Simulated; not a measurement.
**interstitial Ga in Si: molecular dynamics**

Purpose: to see whether the interstitial stays in its void or moves on. The start is relaxed first. Runs: 300 steps of 2 fs under a Langevin thermostat at 600 K; 200 steps of 2 fs under a Langevin thermostat at 840 K. The host cell (diamond) has 16 atoms; the extra atom is the last.

All numbers below are computed with an electronic-structure code (DFT PBE, plane waves, PAW, scalar-relativistic, collinear spin).

## 1. Starting point

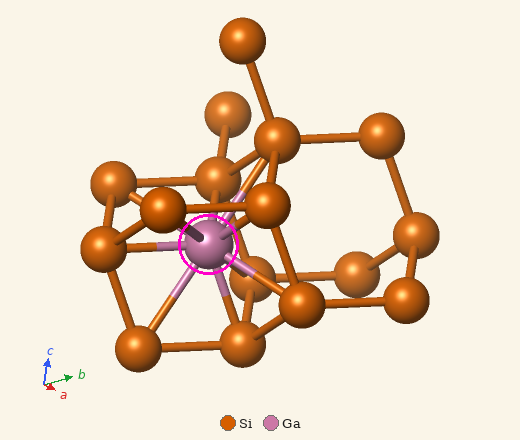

The starting structure, seen slightly off an axis (silicon orange, gallium pink). Each atom of the cell is drawn once, at one copy chosen for all pictures, so bonds across the cell's faces may be missing. Ringed: Ga17.

As a file:

```cif
data_structure
_symmetry_space_group_name_H-M 'P 1'
_symmetry_Int_Tables_number 1
_cell_length_a 7.6792
_cell_length_b 7.6792
_cell_length_c 7.6792
_cell_angle_alpha 60.000
_cell_angle_beta 60.000
_cell_angle_gamma 60.000
_cell_volume 320.21
loop_
_atom_site_label
_atom_site_type_symbol
_atom_site_fract_x
_atom_site_fract_y
_atom_site_fract_z
_atom_site_occupancy
Si1 Si 0.00000 0.00000 0.00000 1
Si2 Si 0.12500 0.12500 0.12500 1
Si3 Si 0.00000 0.00000 0.50000 1
Si4 Si 0.12500 0.12500 0.62500 1
Si5 Si 0.00000 0.50000 0.00000 1
Si6 Si 0.12500 0.62500 0.12500 1
Si7 Si 0.00000 0.50000 0.50000 1
Si8 Si 0.12500 0.62500 0.62500 1
Si9 Si 0.50000 0.00000 0.00000 1
Si10 Si 0.62500 0.12500 0.12500 1
Si11 Si 0.50000 0.00000 0.50000 1
Si12 Si 0.62500 0.12500 0.62500 1
Si13 Si 0.50000 0.50000 0.00000 1
Si14 Si 0.62500 0.62500 0.12500 1
Si15 Si 0.50000 0.50000 0.50000 1
Si16 Si 0.62500 0.62500 0.62500 1
Ga1 Ga 0.37349 0.37806 0.87468 1
```

## 2. Preparing the start

File input.yaml:

```yaml
crystal:
  lattice:
    - [0.0, 5.43, 5.43]
    - [5.43, 0.0, 5.43]
    - [5.43, 5.43, 0.0]
  atoms:
    - { symbol: Si, position: [0.0, 0.0, 0.0] }
    - { symbol: Si, position: [0.125, 0.125, 0.125] }
    - { symbol: Si, position: [0.0, 0.0, 0.5] }
    - { symbol: Si, position: [0.125, 0.125, 0.625] }
    - { symbol: Si, position: [0.0, 0.5, 0.0] }
    - { symbol: Si, position: [0.125, 0.625, 0.125] }
    - { symbol: Si, position: [0.0, 0.5, 0.5] }
    - { symbol: Si, position: [0.125, 0.625, 0.625] }
    - { symbol: Si, position: [0.5, 0.0, 0.0] }
    - { symbol: Si, position: [0.625, 0.125, 0.125] }
    - { symbol: Si, position: [0.5, 0.0, 0.5] }
    - { symbol: Si, position: [0.625, 0.125, 0.625] }
    - { symbol: Si, position: [0.5, 0.5, 0.0] }
    - { symbol: Si, position: [0.625, 0.625, 0.125] }
    - { symbol: Si, position: [0.5, 0.5, 0.5] }
    - { symbol: Si, position: [0.625, 0.625, 0.625] }
    - { symbol: Ga, position: [0.3734864, 0.3780623, 0.8746827], spin: 1.0 }
magnetization:
  spin_polarized: true
basis:
  ecutwfc: 420.0
kpoints:
  mp_grid: { grid: [2, 2, 2] }
hamiltonian:
  xc: pbe
  pseudopotentials: { kind: paw, paw: { folder: soft_1 } }
scf:
  occupations: { method: fermi_dirac, width: 0.02 }
  lower_state_search: "off"
relax:
  f_tol: 0.08
  max_steps: 25
  adjacent_minimum: "off"
```

Command:

```console
$ dft run input.yaml --threads 2 --pin off --max-ram 5120MiB --backend cpu --events-out ev --progress --plain --runs-dir out
```

Standard output, shortened:

```text
Warning: RAYON_NUM_THREADS=2 ignored (pool sized by the plan → 2); use --threads N
[...]
Pseudopotentials: kind: paw
Pseudopotential: Si, paw, valence charge 4, recommended cutoff 420 eV (normal), <dir>
Pseudopotential: Ga, paw, valence charge 13, recommended cutoff 420 eV (normal), <dir>
Functional definition: PBE
[...]
Crystal: 17 atoms, lattice volume = 320.206 Å³
Basis set: ecut = 420 eV, 6231 PW (Γ), exchange–correlation on 108×108×108 points (8 copies of the dense FFT grid, shifted against one another)
Bands: 56, of which v1, the nominal top of the filled ones, is band 39 counted from 1 (38 counted from 0)
Symmetry: 1 space group operations
Space group: P1 (ITA 1), of the structure as read, at distance tolerance 6.8e-5 Å
Magnetic group: BNS 1.1 (UNI 1), of the structure as read, at distance tolerance 6.8e-5 Å
k-points: 8
[...]
WARN: the starting moments were not kept: the SCF closed with an absolute magnetisation of 6.4e-2 μB, where they sum to 1 μB in size (1 site). That is at most 0.1 of that sum. Measured as dr2_m measures the in/out step, that magnetisation stands 8.4e-5 eV from none, at or under the [...]
relax step   1: F+E_penalty+E_count = -13951.60147672 eV  Δ(F+E_penalty+E_count) = +0.000e0 eV  max|allowed force component| = 1.039e0 eV/Å  Δτ_max = 0.0000 Å  (15 SCF iters, dr2 threshold 1.00e-4 eV, accepted)
[...]
Starting moments: Σ|m| = 1 μB on 1 of 17 sites; this step starts from the density that it was given
[...]
spin=Collinear: Resta preconditioning applied to the charge; magnetization (m = ρ↑ − ρ↓) channel mixes plain (no charge-response kernel on spin).
[...]
SCF iter   4: F=—  HF=-13951.919892 eV  |F-HF|=—  |Δ(HF+E_count)|=   1.25e-4  Δρ=1.17e-4 (↑1.17e-4 ↓1.09e-4)  dr2=1.49e-4  dr2_m=2.00e-6  M=0.012 μB ∫|m|=0.013 μB  β_m=0.60  ethr=9.95e-7  ⟨swp⟩=2.0  Hψ=1323  notcnv=0  defer=166
[...]
```

## 3. The log goes on: start relaxed

Output, continued:

```text
SCF iter   5: F=-13951.919871 eV  HF=-13951.919893 eV  |F-HF|=2.21e-5  |Δ(HF+E_count)|=   9.98e-7  Δρ=3.78e-5 (↑3.78e-5 ↓2.89e-5)  dr2=4.33e-5  dr2_m=3.96e-7  M=0.009 μB ∫|m|=0.010 μB  β_m=0.62  ethr=8.77e-8  ⟨swp⟩=2.1  Hψ=2920  notcnv=0
iter 6 did not close the SCF: its close was put off for a magnetic moment that had not settled (scf_convergence_deferred on its scf_iter line)
SCF iter   6: F=-13951.919894 eV  HF=-13951.919892 eV  |F-HF|=2.09e-6  |Δ(HF+E_count)|=   1.94e-6  Δρ=1.75e-5 (↑1.75e-5 ↓1.53e-5)  dr2=4.04e-6  dr2_m=1.88e-7  M=0.008 μB ∫|m|=0.008 μB  β_m=0.81  ethr=5.62e-8  ⟨swp⟩=2.0  Hψ=2628  notcnv=0
SCF iter   7: F=-13951.919895 eV  HF=-13951.919895 eV  |F-HF|=1.06e-7  |Δ(HF+E_count)|=   3.28e-6  Δρ=4.11e-6 (↑4.06e-6 ↓4.11e-6)  dr2=2.94e-7  dr2_m=1.72e-8  M=0.006 μB ∫|m|=0.007 μB  ethr=5.25e-9  ⟨swp⟩=1.0  Hψ=2314  notcnv=0
the starting moments were not kept: the SCF closed with an absolute magnetisation of 6.6e-3 μB, where they sum to 1 μB in size (1 site). That is at most 0.1 of that sum. Measured as dr2_m measures the in/out step, that magnetisation stands 5.3e-7 eV from none, at or under the dr2_threshold of 6.8e-5 eV: it is no larger than a step whose dr2_m would equal this threshold.
SCF 2 converged in 7 iterations: F = -13951.919895 eV  dr2 = 2.94e-7
relax step   2: F+E_penalty+E_count = -13951.91989491 eV  Δ(F+E_penalty+E_count) = -3.184e-1 eV  max|allowed force component| = 3.670e-1 eV/Å  Δτ_max = 0.0568 Å  (7 SCF iters, dr2 threshold 6.75e-5 eV, accepted)
SCF iter   1: F=—  HF=-13951.965313 eV  |F-HF|=—  |Δ(HF+E_count)|=         —  Δρ=9.88e-4 (↑9.45e-4 ↓9.88e-4)  dr2=2.79e-2  dr2_m=6.68e-4  M=0.006 μB ∫|m|=0.007 μB  β_m=0.30  ethr=4.31e-4  ⟨swp⟩=4.1  Hψ=2223  notcnv=0  defer=166
preconditioner: auto → Kerker (q_TF=auto, 2.151 Å⁻¹)  [metal: Δε(μ)=0.002 eV  Ē_g=9.323 eV  σ=0.020 eV  W_gap=0.02  n_scr=58 (ndim 8)  ℏωp=18.2 eV  f_vac=0.000  D(μ)=6.28/eV (n_scr^D=26)]
spin=Collinear: Kerker preconditioning applied to the charge; magnetization (m = ρ↑ − ρ↓) channel mixes plain (no charge-response kernel on spin).
SCF iter   2: F=—  HF=-13951.962619 eV  |F-HF|=—  |Δ(HF+E_count)|=   2.69e-3  Δρ=7.05e-4 (↑6.77e-4 ↓7.05e-4)  dr2=1.48e-2  dr2_m=3.31e-4  M=0.005 μB ∫|m|=0.007 μB  β_m=0.65  ethr=3.62e-5  ⟨swp⟩=1.4  Hψ=1046  notcnv=0  defer=166
SCF iter   3: F=—  HF=-13951.959793 eV  |F-HF|=—  |Δ(HF+E_count)|=   2.83e-3  Δρ=6.88e-5 (↑6.83e-5 ↓6.88e-5)  dr2=8.61e-5  dr2_m=2.58e-7  M=0.005 μB ∫|m|=0.006 μB  β_m=0.74  ethr=1.92e-5  ⟨swp⟩=3.0  Hψ=1246  notcnv=0  defer=166
SCF iter   4: F=—  HF=-13951.959771 eV  |F-HF|=—  |Δ(HF+E_count)|=   2.20e-5  Δρ=3.09e-5 (↑3.08e-5 ↓3.09e-5)  dr2=2.18e-5  dr2_m=1.18e-8  M=0.005 μB ∫|m|=0.006 μB  β_m=0.72  ethr=1.09e-8  ⟨swp⟩=5.0  Hψ=3155  notcnv=0
SCF iter   5: F=-13951.959765 eV  HF=-13951.959769 eV  |F-HF|=3.96e-6  |Δ(HF+E_count)|=   1.91e-6  Δρ=1.65e-5 (↑1.62e-5 ↓1.65e-5)  dr2=7.80e-6  dr2_m=4.79e-10  M=0.005 μB ∫|m|=0.006 μB  ethr=1.09e-8  ⟨swp⟩=4.0  Hψ=2804  notcnv=0
the starting moments were not kept: the SCF closed with an absolute magnetisation of 5.5e-3 μB, where they sum to 1 μB in size (1 site). That is at most 0.1 of that sum. Measured as dr2_m measures the in/out step, that magnetisation stands 4.4e-7 eV from none, at or under the dr2_threshold of 8.4e-6 eV: it is no larger than a step whose dr2_m would equal this threshold.
SCF 3 converged in 5 iterations: F = -13951.959765 eV  dr2 = 7.80e-6
relax step   3: F+E_penalty+E_count = -13951.95976509 eV  Δ(F+E_penalty+E_count) = -3.987e-2 eV  max|allowed force component| = 2.976e-2 eV/Å  Δτ_max = 0.0338 Å  (5 SCF iters, dr2 threshold 8.42e-6 eV, accepted)
iter 1 solved again at ethr=1.01e-8 eV; its pass at ethr=3.10e-3 eV (dr2=7.80e-6 eV) is discarded
SCF iter   1: F=—  HF=-13951.959769 eV  |F-HF|=—  |Δ(HF+E_count)|=         —  Δρ=1.65e-5 (↑1.62e-5 ↓1.65e-5)  dr2=7.80e-6  dr2_m=4.79e-10  M=0.005 μB ∫|m|=0.006 μB  β_m=0.30  ethr=1.01e-8  ⟨swp⟩=1.0  Hψ=2208  notcnv=0  defer=166
preconditioner: auto → Kerker (q_TF=auto, 2.151 Å⁻¹)  [metal: Δε(μ)=0.002 eV  Ē_g=9.329 eV  σ=0.020 eV  W_gap=0.02  n_scr=58 (ndim 8)  ℏωp=18.2 eV  f_vac=0.000  D(μ)=6.31/eV (n_scr^D=26)]
spin=Collinear: Kerker preconditioning applied to the charge; magnetization (m = ρ↑ − ρ↓) channel mixes plain (no charge-response kernel on spin).
SCF iter   2: F=—  HF=-13951.959768 eV  |F-HF|=—  |Δ(HF+E_count)|=   9.06e-7  Δρ=1.18e-5 (↑1.16e-5 ↓1.18e-5)  dr2=5.00e-6  dr2_m=4.07e-10  M=0.005 μB ∫|m|=0.006 μB  β_m=0.45  ethr=1.01e-8  ⟨swp⟩=2.0  Hψ=810  notcnv=0  defer=166
SCF iter   3: F=—  HF=-13951.959769 eV  |F-HF|=—  |Δ(HF+E_count)|=   6.40e-7  Δρ=8.02e-6 (↑7.76e-6 ↓8.02e-6)  dr2=2.29e-6  dr2_m=3.21e-10  M=0.005 μB ∫|m|=0.005 μB  β_m=0.71  ethr=6.49e-9  ⟨swp⟩=1.0  Hψ=730  notcnv=0  defer=166
iter 4 did not close the SCF: its close was put off for a magnetic moment that had not settled (scf_convergence_deferred on its scf_iter line)
SCF iter   4: F=-13951.959770 eV  HF=-13951.959770 eV  |F-HF|=5.77e-9  |Δ(HF+E_count)|=   8.39e-7  Δρ=1.14e-6 (↑1.14e-6 ↓1.13e-6)  dr2=2.96e-8  dr2_m=2.83e-10  M=0.005 μB ∫|m|=0.005 μB  β_m=0.85  ethr=1.30e-10  ⟨swp⟩=3.0  Hψ=3426  notcnv=0
iter 5 did not close the SCF: its close was put off for a magnetic moment that had not settled (scf_convergence_deferred on its scf_iter line)
SCF iter   5: F=-13951.959770 eV  HF=-13951.959770 eV  |F-HF|=8.91e-10  |Δ(HF+E_count)|=   1.05e-8  Δρ=4.70e-7 (↑4.47e-7 ↓4.70e-7)  dr2=4.10e-9  dr2_m=2.52e-10  M=0.004 μB ∫|m|=0.005 μB  β_m=0.93  ethr=3.84e-11  ⟨swp⟩=1.0  Hψ=2308  notcnv=0
iter 6 did not close the SCF: its close was put off for a magnetic moment that had not settled (scf_convergence_deferred on its scf_iter line)
SCF iter   6: F=-13951.959770 eV  HF=-13951.959770 eV  |F-HF|=1.27e-9  |Δ(HF+E_count)|=   5.06e-9  Δρ=3.02e-7 (↑3.02e-7 ↓2.90e-7)  dr2=2.67e-10  dr2_m=2.33e-10  M=0.004 μB ∫|m|=0.005 μB  β_m=0.96  ethr=5.32e-12  ⟨swp⟩=1.2  Hψ=2235  notcnv=0
iter 7 did not close the SCF: its close was put off for a magnetic moment that had not settled (scf_convergence_deferred on its scf_iter line)
SCF iter   7: F=-13951.959770 eV  HF=-13951.959770 eV  |F-HF|=1.18e-9  |Δ(HF+E_count)|=   4.27e-9  Δρ=2.73e-7 (↑2.73e-7 ↓2.68e-7)  dr2=6.57e-12  dr2_m=2.13e-10  M=0.004 μB ∫|m|=0.005 μB  β_m=0.98  ethr=1.00e-12  ⟨swp⟩=1.0  Hψ=2240  notcnv=0
iter 8 did not close the SCF: its close was put off for a magnetic moment that had not settled (scf_convergence_deferred on its scf_iter line)
SCF iter   8: F=-13951.959770 eV  HF=-13951.959770 eV  |F-HF|=1.08e-9  |Δ(HF+E_count)|=   3.70e-9  Δρ=2.60e-7 (↑2.60e-7 ↓2.58e-7)  dr2=1.37e-12  dr2_m=1.96e-10  M=0.004 μB ∫|m|=0.004 μB  β_m=0.99  ethr=1.00e-12  ⟨swp⟩=1.0  Hψ=2240  notcnv=0
iter 9 did not close the SCF: its close was put off for a magnetic moment that had not settled (scf_convergence_deferred on its scf_iter line)
SCF iter   9: F=-13951.959770 eV  HF=-13951.959770 eV  |F-HF|=9.17e-10  |Δ(HF+E_count)|=   6.62e-9  Δρ=2.40e-7 (↑2.37e-7 ↓2.40e-7)  dr2=1.87e-12  dr2_m=1.66e-10  M=0.004 μB ∫|m|=0.004 μB  β_m=1.00  ethr=1.00e-12  ⟨swp⟩=1.0  Hψ=2664  notcnv=0
SCF iter  10: F=-13951.959770 eV  HF=-13951.959770 eV  |F-HF|=2.47e-10  |Δ(HF+E_count)|=   2.63e-8  Δρ=1.26e-7 (↑1.16e-7 ↓1.26e-7)  dr2=1.38e-11  dr2_m=4.05e-11  M=0.002 μB ∫|m|=0.002 μB  ethr=1.00e-12  ⟨swp⟩=1.0  Hψ=3192  notcnv=0
the starting moments were not kept: the SCF closed with an absolute magnetisation of 2.0e-3 μB, where they sum to 1 μB in size (1 site). That is at most 0.1 of that sum. Measured as dr2_m measures the in/out step, that magnetisation stands 5.9e-8 eV from none, at or under the dr2_threshold of 1.0e-7 eV: it is no larger than a step whose dr2_m would equal this threshold.
SCF 4 converged in 10 iterations: F = -13951.959770 eV  dr2 = 1.38e-11
relax step   4: F+E_penalty+E_count = -13951.95976967 eV  Δ(F+E_penalty+E_count) = -4.589e-6 eV  max|allowed force component| = 2.992e-2 eV/Å  Δτ_max = 0.0000 Å  (10 SCF iters, accepted)
SCF converged after 10 iterations
Magnetization: 0.0018 μB (38.5009 up, 38.4991 down)
Absolute magnetization: 0.0020 μB (∫|ρ↑−ρ↓|, with the PAW one-centre terms)
Spin contamination: 0.0000 ħ² per cell (⟨S²⟩ above its minimum at these occupations)
Per-site moments (μB) at R_I (Å): [(2.0033317863233076e-5, 0.9600253503580907), (3.0025357504025662e-5, 0.9661388657273253), (1.9970479752189635e-5, 0.9600276400087828), (-2.8349249508844665e-7, 0.9600165009427852), (3.0204750201975713e-5, 0.9334786853067145), (3.0526290880531385e-5, 0.966099274257984), (2.0267851055510998e-5, 0.9600165009427852), (3.0425002354317466e-5, 0.9661091420410606), (3.0163638506917815e-5, 0.9338252808731806), (2.998907486326482e-5, 0.9661439442746155), (1.9951107995791386e-5, 0.9600284781233062), (2.9878848532353662e-5, 0.9661597265234969), (3.0202370135121466e-5, 0.9334996668114747), (1.5986909453324534e-6, 0.9334786853067145), (3.0193255674742486e-5, 0.9335680310272972), (3.039467024572364e-5, 0.9661133357619306), (-6.214991974481694e-6, 1.005317701904994)]
Free energy (F): -13951.959770 eV
Harris-Foulkes:  -13951.959770 eV  (|F-HF|=2.47e-10)
Internal energy: -13951.952623 eV  (E = F + TS)
E sigma→0 (E₀):  -13951.956196 eV
Entropy (-TS):   -0.007147 eV (-0.420 meV/atom)
Fermi energy:    7.518226 eV
--- Per-component energies (eV) ---
  E_band       = 44.387290
  E_kinetic    = 777.507449
  E_local      = -2651.193372  (includes V_loc(G=0)·N_el)
  E_nonlocal   = 267.126615
  E_hartree    = 1448.984285
  E_xc         = -973.209415
  E_vxc        = -828.545016  (∫ρ·V_xc dr)
  E_paw        = -10169.308092  (= ΣΔE_a)
  E_vpaw       = -418.477368  (= ΣTr[D̂ρ^β])
  E_aug_tail   = 0.000414  (compensation charges beyond the density's cutoff)
  E_ewald      = -2651.860507
  E_smearing   = -0.007147  (= −TS)
  E_closure    = -0.000000  (closes the sum)
  Σ components = -13951.959770   (vs F -13951.959770, Δ=0.00e0)
--- Forces (eV/Å), atoms counted from 1 ---
  atom   1  Si    -0.00359886    -0.00073946     0.00088048
  atom   2  Si     0.00429089    -0.00489573    -0.00323928
  atom   3  Si     0.00077044     0.00370913     0.00144268
  atom   4  Si     0.00171293    -0.00119502     0.00105115
  atom   5  Si    -0.01978507     0.02163807     0.02815511
  atom   6  Si    -0.00298376     0.00095386    -0.00150528
  atom   7  Si    -0.00093430     0.00048379    -0.00036086
  atom   8  Si    -0.00034412     0.00143979    -0.00272221
  atom   9  Si     0.02639668    -0.02457000     0.02399813
  atom  10  Si     0.00392788     0.00374664     0.00470574
  atom  11  Si     0.00092189    -0.00145312    -0.00373631
  atom  12  Si    -0.00529237    -0.00331447     0.00348768
  atom  13  Si    -0.01967150    -0.02861541    -0.02210232
  atom  14  Si     0.00238635    -0.00158916     0.00134123
  atom  15  Si     0.02992209     0.02099915    -0.02157716
  atom  16  Si    -0.00070714     0.00253421    -0.00093384
  atom  17  Ga    -0.01701213     0.01086781    -0.00888495
  max |Σ_I F_I| component: 1.01e-7 eV/Å
--- Relaxed structure (4 steps of the walk, 4 accepted, 0 SCFs on fresh bases) ---
  F+E_penalty+E_count = -13951.95976967 eV   max|allowed force component| = 2.992e-2 eV/Å
  atoms:
    - { symbol: Si, position: [0.0012197494468437972, 0.0013392388326250778, -0.0037870554949110263] }
    - { symbol: Si, position: [0.12223374678922916, 0.12226212927092292, 0.12775016204724704] }
    - { symbol: Si, position: [0.0011897186113465378, 0.001310118277120578, 0.5012246287108895] }
    - { symbol: Si, position: [0.12510877946697288, 0.12477189757961818, 0.6250288182813445] }
    - { symbol: Si, position: [-0.014436036183779172, 0.5046962821919261, 0.0048465913842817565] }
    - { symbol: Si, position: [0.12210074590628067, 0.6278849822492747, 0.12791385533167304] }
    - { symbol: Si, position: [0.0013350201479208346, 0.4959527276528424, 0.501369048319324] }
    - { symbol: Si, position: [0.12213366065577191, 0.627849974187163, 0.6221339128179515] }
    - { symbol: Si, position: [0.5044240243173539, -0.013211895286641295, 0.00437563592484197] }
    - { symbol: Si, position: [0.6277432778538184, 0.12227352463032237, 0.12773851184138235] }
    - { symbol: Si, position: [0.49629414291026325, 0.0013012795817660128, 0.5012155765736042] }
    - { symbol: Si, position: [0.6277059521324464, 0.12230881756253903, 0.6222802274276994] }
    - { symbol: Si, position: [0.5048781844265019, 0.5046696455434779, 0.0048175775258274545] }
    - { symbol: Si, position: [0.6246445757898236, 0.6257338998776489, 0.12491435341390167] }
    - { symbol: Si, position: [0.5047813983474145, 0.5045831551279483, 0.48586806872277666] }
    - { symbol: Si, position: [0.6278722181568648, 0.6278388799954606, 0.6221447302572275] }
    - { symbol: Ga, position: [0.37425724122492743, 0.3764976427259856, 0.8748480569149393] }
```

Run time: 37 s. Hardware: 2 threads of Arm Neoverse V2, shared host; peak memory 0.73 GiB.

Relaxation path:

```
step  energy from step 1 (eV/cell)  largest force component (eV/Å)
   1                        0.0000                          1.0393
   2                       -0.3184                          0.3670
   3                       -0.3583                          0.0298
   4                       -0.3583                          0.0299
```

Step 1 is the start. Step 4 solves the same geometry again.

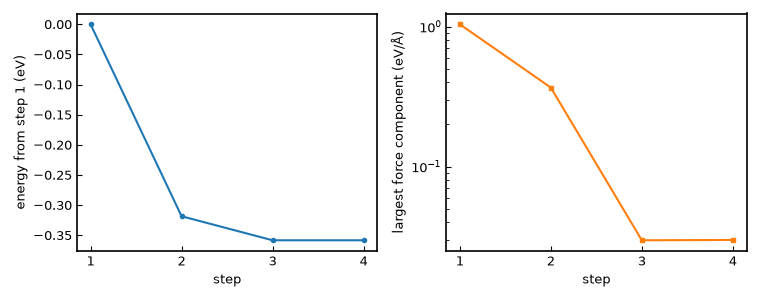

Energy and largest force along the relaxation.

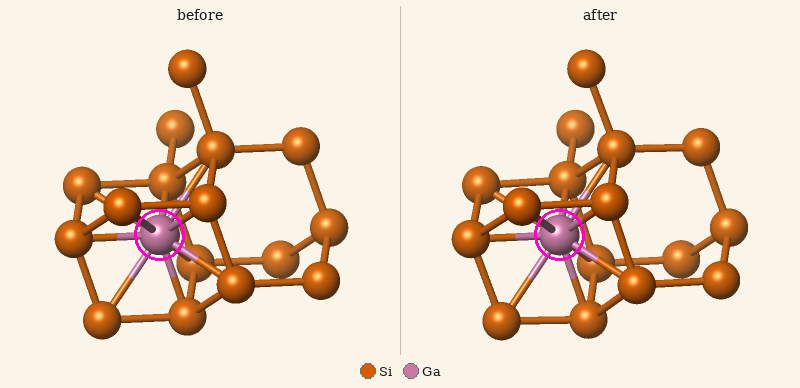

The structure before (left) and after (right), drawn at the same scale. Each atom of the cell is drawn once, at one copy chosen for all pictures, so bonds across the cell's faces may be missing.

The largest move, 0.09 Å, is shared by several atoms, Si5 among them.

[end of part 1 of 3]
